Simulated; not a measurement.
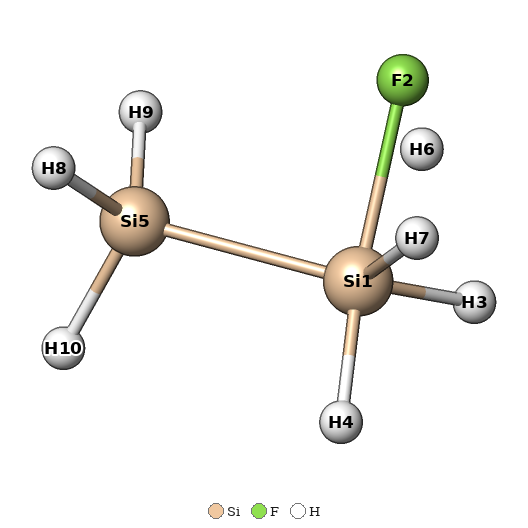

Sticks follow a distance rule. Harmonic vibrations computed with RKS PBE0-D4/def2-TZVP at a stationary point of the same level.

**How many imaginary frequencies does it have?**

A first-order saddle point: one imaginary frequency, 1108i cm⁻¹.

**How many vibrational modes are there, and where do they lie?**

24 modes: 1108i, 89, 140, 191, 380, 427, 512, 549, 627, 715, 861, 901, 933, 939, 998, 1121, 1168, 1791, 2124, 2134, 2217, 2226, 2245, 2263 cm⁻¹.

Time and hardware: the PBE0-D4/def2-TZVP vibrational analysis behind this (10 atoms in its input) took 60 s of wall time on 4 threads of Arm Neoverse V1. The host was shared, and the program was a development build.
